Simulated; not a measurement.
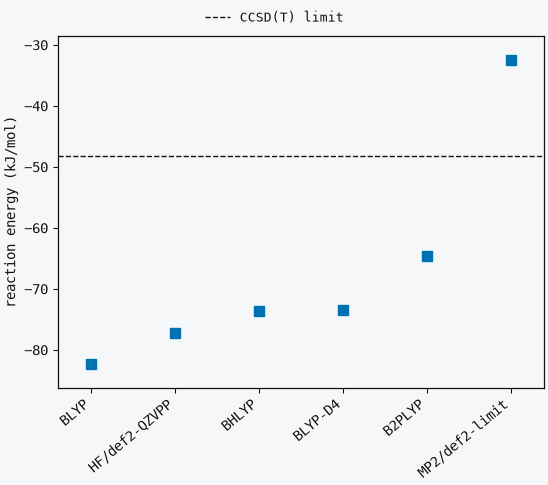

Electronic reaction energy of CH₃B₂I (IB1BC1) + HF (F) → CH₃B₂F (FB1BC1) + HI (I) (SMILES in brackets) at several levels (functionals in def2-TZVPP unless a basis is named), isolated molecules at PBE0-D4 triple-zeta geometries, minima by their frequencies, no zero-point or thermal terms. The line is frozen-core CCSD(T) at the basis limit (MP2 extrapolated from triple and quadruple zeta, plus CCSD(T) less MP2 in a smaller set). B2PLYP holds a correlation term that converges slowly with the basis, so part of the distance to the limit is basis error. No dispersion term is added to BLYP, BHLYP and B2PLYP. Core potentials past Kr. The limit lies 6.5 kJ/mol from CCSD(T)/def2-TZVPP, so the line itself is uncertain by a part of that.

> What range do the values span, the line included?

From −82.3 kJ/mol (BLYP) to −32.5 kJ/mol (MP2/def2-limit).

> Give the values.

```csv
level,kJ/mol,less CCSD(T) limit
BLYP,−82.3,−34.1
HF/def2-QZVPP,−77.2,−29.0
BHLYP,−73.7,−25.5
BLYP-D4,−73.5,−25.3
B2PLYP,−64.6,−16.4
MP2/def2-limit,−32.5,15.7
CCSD(T) limit,−48.2,0.0
```

Caveats: outer-core shells are correlated without core-valence functions, which makes the correlated values less sure; spin-orbit coupling is left out, and with I it can shift these values.
